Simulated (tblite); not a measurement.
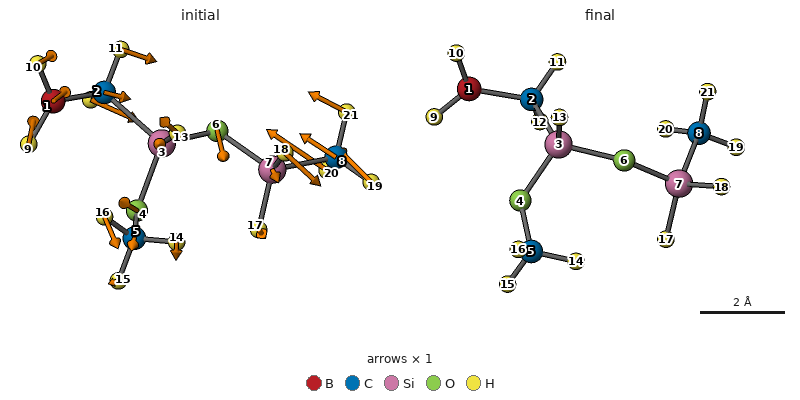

The structure of C$_{3}$H$_{13}$BO$_{2}$Si$_{2}$ before (left) and after (right) a relaxation, at one scale. The orange arrows give the displacements, at their true length.

The picture is a ball-and-stick view, seen at a tilt.

Computed with GFN2-xTB geometry optimisation, gas phase (tblite 0.8.0). 

**Summarise the run.**

The energy falls by 112.3 kJ/mol in 176 geometry steps. The largest moves after the best rigid fit, 1.78 Å, are those of O6 and H20. By element the largest moves are H 1.78 Å, O 1.76 Å, C 1.06 Å, B 1.03 Å, Si 0.76 Å. Some distances before and after: Si3–Si7 2.744 → 3.180 Å, Si3–O4 1.729 → 1.621 Å, O6–Si7 1.722 → 1.625 Å, Si3–O6 1.712 → 1.626 Å. Bond angles that change, for instance: Si3–O6–Si7 106.1° → 156.0°, Si3–O4–C5 108.4° → 127.1°, O6–Si3–H13 111.0° → 101.2°. Among other motions, groups turn about Si3–O6 by about 135°, O6–Si7 by about 110°, Si3–O4 by about 80°. The run took 1.7 s on 1 thread of Arm Neoverse V1 (shared host).
